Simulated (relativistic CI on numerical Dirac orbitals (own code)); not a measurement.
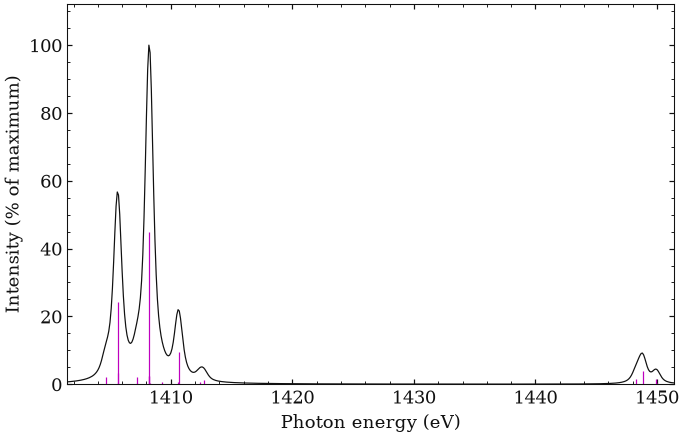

Computed core-level spectrum (absorption) of an ion of charge +3 in a field of D4h symmetry with B20 = −1,260, B40 = −1,430, B44 = −770, B60 = −540, B64 = −290 cm⁻¹ (Wybourne parameters). Sticks are the strongest transitions, on a scale of their own. Multiplet model: relativistic Dirac–Coulomb–Breit theory, one configuration a step, Slater integrals scaled by 0.9, 80 K, Voigt broadening (Lorentzian 0.6 eV, Gaussian 0.4 eV full widths), computed with a radial Dirac CI code.

Identify the element and the shell or line.

Answer. M₄,₅ X-ray absorption of Er³⁺ (erbium, Z = 68), initial configuration [Xe] 4f¹¹. The main maxima lie at 1405.6 eV (57), 1408.2 eV (100), 1410.6 eV (22) and 1448.8 eV (9), heights in % of the largest; the centroid is at 1410.8 eV. The lower edge holds 0.93 of the intensity (branching ratio, edges parted at 1431 eV), and the core spin-orbit splitting of the orbitals is 42.8 eV. The ground state has S = 1.48.

Known limits: free-ion energies, so absolute edge positions are off by a few eV from solids.
